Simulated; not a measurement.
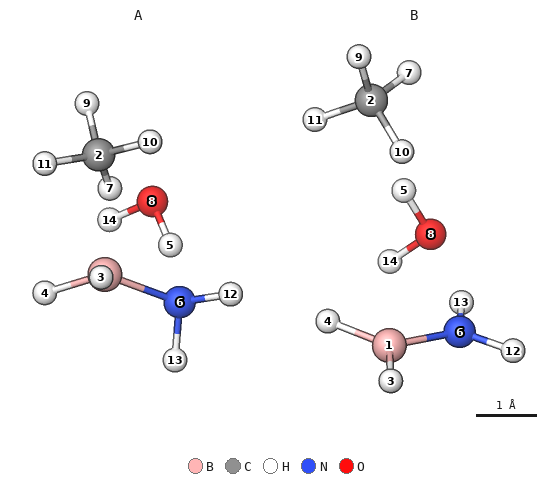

Two geometries of CH10BNO (started from a transition state, displaced along its imaginary mode), drawn at one scale. One is the start of a relaxation, the other its converged end. Style: ball-and-stick. Shown from a free direction.

All numbers below come from RKS PBE0-D4/def2-TZVP. Settings: force threshold 0.005 eV/Å; at most 200 steps.

**Which of the two is the end point?**

Structure B is the relaxed one. H7 moves most after the best rigid fit: 1.99 Å. By element the largest moves are H 1.99 Å, B 1.30 Å, C 0.97 Å, N 0.68 Å, O 0.59 Å. Some distances before and after: B1–H7 1.685 → 4.852 Å, B1–C2 2.007 → 4.199 Å, B1–N6 1.481 → 1.382 Å, C2–H7 1.043 → 1.092 Å. Bond angles that change, for instance: H7–C2–H9 88.7° → 108.7°, B1–N6–H13 110.4° → 122.8°, H7–C2–H11 122.0° → 110.3°. The energy falls by 1.814 eV in 78 accepted moves (88 points after the start). The largest force component goes from 3.6 to 0.0037 eV/Å. The line search rejected the trial steps at points 15, 25, 37, 42, 44, 46, 53, 64 and more of the run, counted from 0. The forces were under the threshold at step 35 (counted from 0), but the run went on from there.

Run time: the PBE0-D4/def2-TZVP run behind this (14 atoms in its input) took 3.1 min of wall time on 4 threads (processor not recorded). The program was a development build.
